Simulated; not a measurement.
# Short-range order in 44B₂O₃–32SiO₂–12CaO–12K₂O (mol %) glass

A 44B₂O₃–32SiO₂–12CaO–12K₂O (mol %) glass at 2.40 g/cm³. 128 atoms were melted at 3000 K with Guillot and Sator's pair potential (2007) with the boron terms of Wang and co-workers (2018) and cooled to 300 K at 20 K/ps. After that cell and atoms were relaxed with PBE, which took the density from 2.32 to 2.40 g/cm³. g(r) compares the number of pairs at each distance with that of a uniform spread of atoms, here smoothed by 0.05 Å. Other pairs aren't drawn.

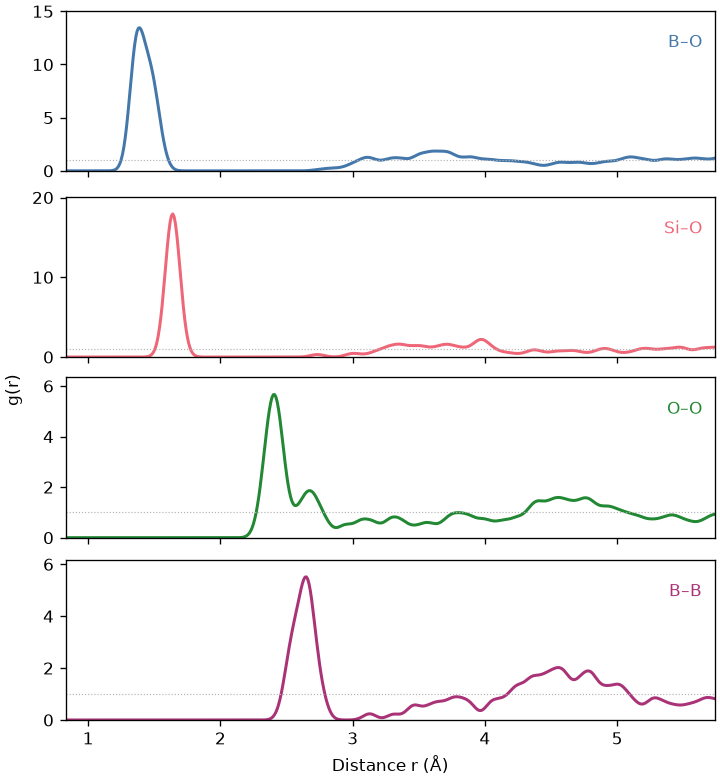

The B–O bonds average 1.43 Å, with a spread of 0.06 Å, and no B–O pair lies between 1.57 and 2.74 Å, so neighbours can be counted without a choice of cutoff: 3.40 for each B atom on average. The Si–O bonds average 1.64 Å, with a spread of 0.02 Å, and no Si–O pair lies between 1.72 and 2.71 Å, so neighbours can be counted without a choice of cutoff: every Si atom has four. Beyond 5.7 Å, half the width of the box, the cell's own copies would show.

Unless a measurement is named, the values are calculated.

Measured cost: 5.9 min on 4 threads of AMD EPYC 9R45 (Zen 5), shared host (cell relaxation, PBE, K8Ca4Si11B30O75, 128 atoms, k-mesh 1×1×1, cutoff 420 eV).
